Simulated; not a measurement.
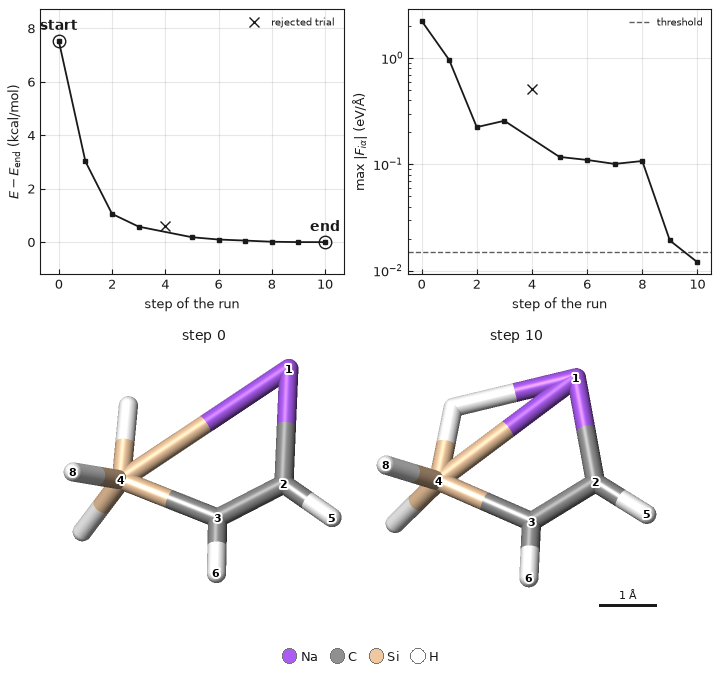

First and last geometry of a relaxation of C₂H₅NaSi, with the history of the run. Style: stick. Shown at a tilt.

The run was meant to prepare an end point of a later path (torsion) calculation, from a guessed geometry; whether the relaxed structure still is that end point isn't judged here.

Computed with RKS r2SCAN-D4/STO-3G.

Input file:
```yaml
crystal:
  periodic: [false, false, false]
  atoms:
    - { symbol: Na, position_ang: [-1.99103, 2.81141, 1.05272] }
    - { symbol: C, position_ang: [-0.75725, 1.2911, -0.10577] }
    - { symbol: C, position_ang: [-0.26281, 0.21197, 0.5031] }
    - { symbol: Si, position_ang: [-0.47485, -0.23539, 2.32308] }
    - { symbol: H, position_ang: [-0.49366, 1.32862, -1.17102] }
    - { symbol: H, position_ang: [0.32875, -0.50481, -0.07008] }
    - { symbol: H, position_ang: [-1.14159, -1.53885, 2.4669] }
    - { symbol: H, position_ang: [0.83093, -0.33502, 2.99354] }
    - { symbol: H, position_ang: [-1.2785, 0.77902, 3.01193] }
basis:
  gaussian: { orbitals: STO-3G }
hamiltonian:
  xc: r2scan
  dispersion: d4
relax:
  f_tol: 0.015
  max_steps: 40
```

Launched with:
```bash
dft run input.yaml --threads 1 --pin off --max-ram 2048MiB --backend cpu --events-out ev --progress --plain --runs-dir out
```

> Did the run converge, and what did it change?

It converged. The atom that moves furthest after the best rigid fit is Na1 (0.46 Å). Largest moves by element: Na 0.46 Å, H 0.23 Å, Si 0.09 Å, C 0.08 Å. Some distances before and after: Na1–H9 2.911 → 2.241 Å, Na1–Si4 3.633 → 3.128 Å, Na1–C2 2.275 → 2.106 Å, C3–Si4 1.886 → 1.857 Å. Bond angles that change, for instance: Na1–C2–H5 127.0° → 135.2°, Na1–C2–C3 120.6° → 113.7°, C2–C3–Si4 126.2° → 119.5°. Over 9 accepted moves (10 points after the start) the energy falls by 7.53 kcal/mol. Largest force component: 2.2 eV/Å at the start, 0.012 eV/Å at the end. The line search rejected the trial step at point 4 of the run, counted from 0. Cost: 56 s on 1 thread of Arm Neoverse N1, on a shared host, peak memory 0.14 GiB.

Limits of the set-up: STO-3G is a minimal basis, so the numbers are rough.
